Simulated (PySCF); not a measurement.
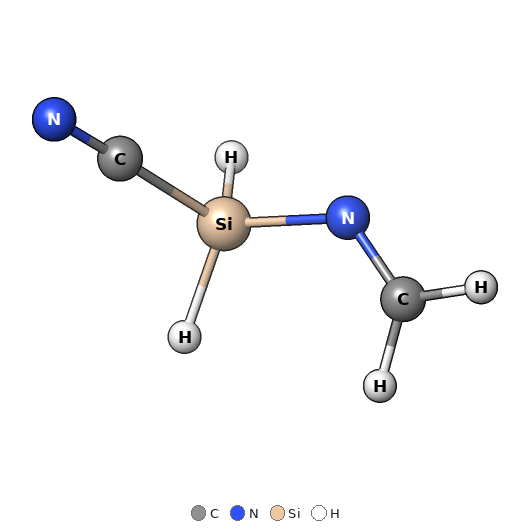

Computed geometry: PBE0-D3(BJ)/def2-SVP optimisation. No frequency run is at hand to confirm it as a minimum. Properties computed with EOM-CCSD/aug-cc-pVDZ, gas phase (PySCF 2.14.0).

What is the T1 diagnostic?

Answer. 0.014.

The run may have ended in an electronic state that isn't the lowest.

The PySCF run behind this (9 atoms in its input) took 4 min (wall time) on one thread (processor not recorded).
